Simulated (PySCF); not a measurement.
**PBE0/def2-TZVPP (core potential) run of CsF (SMILES [F][Cs])**

What is the vertical ionisation energy of CsF at PBE0/def2-TZVPP (core potential)? 

The calculation is run with PySCF 2.14.0.

4 further runs of the same task are left out: 4 set aside as unsound or not needed. Runs told in other sessions of the task aren't counted.

### Step 1. The structure to begin with

CsF has 2 atoms, charge 0, and is taken as a singlet. SMILES: `[F][Cs]`. Geometry: the measured bond length.

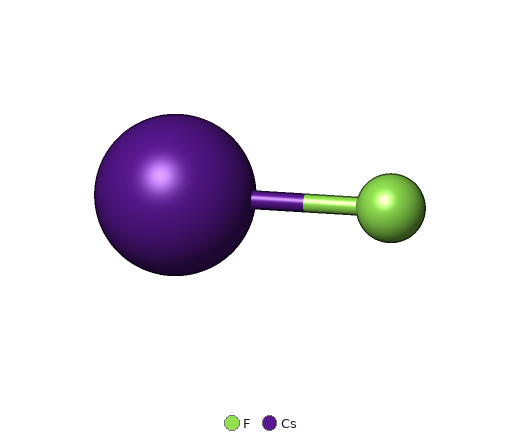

The structure, seen from a chosen angle (fluorine green, caesium purple).

### Step 2. A single-point energy at PBE0/def2-TZVPP (core potential)

The input, job.py:

```python
# CsF
from pyscf import gto, dft

mol = gto.M(
    atom='''
F    0.000000   0.000000   0.000000
Cs   0.000000   0.000000   2.345351
''',
    ecp={'Cs': 'def2-svp'},
    max_memory=1860,
    basis='def2-tzvpp',
    verbose=3,
)

mf = dft.RKS(mol)
mf.xc = 'pbe0'
mf.grids.level = 5
mf.conv_tol = 1e-10
mf.kernel()
if not mf.converged:
    mf = mf.newton().run(mf.mo_coeff, mf.mo_occ)

etot = mf.e_tot
print('Final energy', etot)
```

On the command line:

```
OMP_NUM_THREADS=1 python job.py
```

The program printed:

```text
converged SCF energy = -120.000108211765
Final energy -120.00010821176521
```

Wall time 4.2 s (1 thread of Arm Neoverse V1, shared host); peak memory 0.31 GiB.

### Step 3. The doublet cation, same level

The input, input.py:

```python
from pyscf import gto, dft

molecule = gto.Mole()
molecule.atom = '''
F      0.000000     0.000000     0.000000
Cs     0.000000     0.000000     2.345351
'''
molecule.basis = 'def2-tzvpp'
molecule.verbose = 3
molecule.max_memory = 1860
molecule.ecp = {'Cs': 'def2-svp'}
molecule.charge = 1
molecule.spin = 1
molecule.build()

mf = dft.UKS(molecule)
mf.xc = 'pbe0'
mf.conv_tol = 1e-10
mf.grids.level = 5
mf.kernel()
if not mf.converged:
    mf = mf.newton().run(mf.mo_coeff, mf.mo_occ)

e_final = mf.e_tot
print('E = %.10f Eh' % e_final)
```

On the command line:

```
OMP_NUM_THREADS=1 python input.py
```

The program printed:

```text
WARN: HOMO -0.625999153161076 >= LUMO -0.625999153161074

converged SCF energy = -119.658395528049  <S^2> = 0.75266206  2S+1 = 2.0026603
E = -119.6583955280 Eh
```

Wall time 6.9 s (1 thread of Arm Neoverse V1, shared host); peak memory 0.32 GiB.

### Step 4. What came out

At PBE0/def2-TZVPP (core potential):

```
                                          quantity          value
                         singlet CsF: total energy  -120.00011 Eh
                        singlet CsF: dipole moment         7.62 D
                          singlet CsF: HOMO energy       -6.48 eV
                          singlet CsF: LUMO energy       -0.82 eV
                        singlet CsF: HOMO–LUMO gap        5.66 eV
                      doublet cation: total energy  -119.65840 Eh
doublet cation: HOMO energy (highest over α and β)      -18.02 eV
 doublet cation: LUMO energy (lowest over α and β)      -12.28 eV
                              doublet cation: ⟨S²⟩          0.753
vertical ionisation energy (to the doublet cation)       9.298 eV
```

Removing an electron at fixed nuclei costs 9.30 eV (214 kcal/mol). The negative HOMO energy of the first species, 6.48 eV, lies 2.82 eV below that difference.
